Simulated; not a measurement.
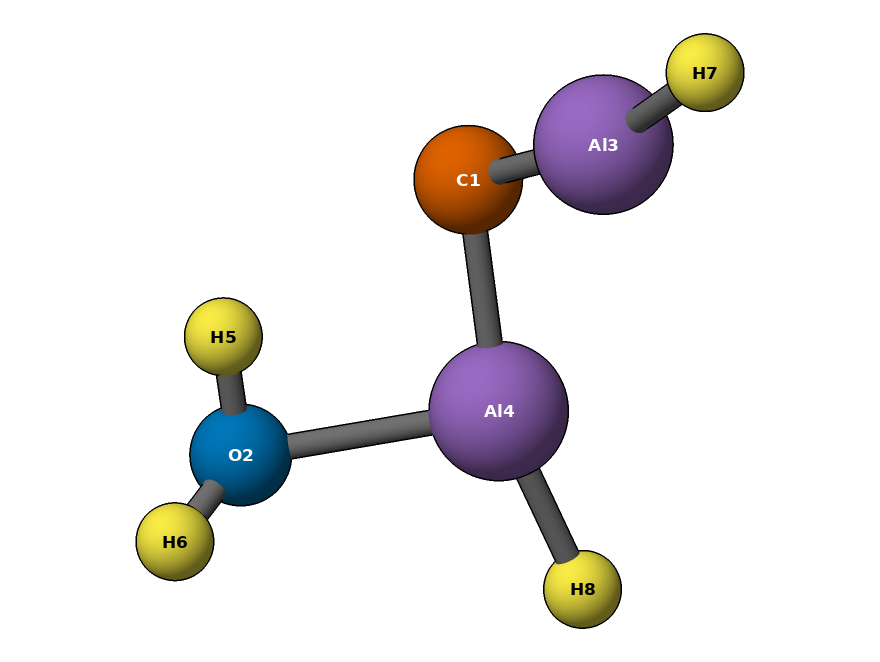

The questions are on Mulliken charges. Computed geometry: PBE0-D4/def2-TZVP optimisation. No frequency run is at hand to confirm it as a minimum. Method: RKS PBE0-D4/def2-TZVP.

List the Mulliken charges.

| atom | value (e) |
| --- | --- |
| C1 | −0.47 |
| O2 | −0.47 |
| Al3 | 0.18 |
| Al4 | 0.21 |
| H5 | 0.36 |
| H6 | 0.34 |
| H7 | −0.06 |
| H8 | −0.10 |

Mulliken values depend strongly on the basis set and can even reverse the polarity of a bond.

Timing: the PBE0-D4/def2-TZVP run behind this (8 atoms in its input) needed 52 s (wall time) on 2 threads of Arm Neoverse V2. The host was shared, and the program was a development build.
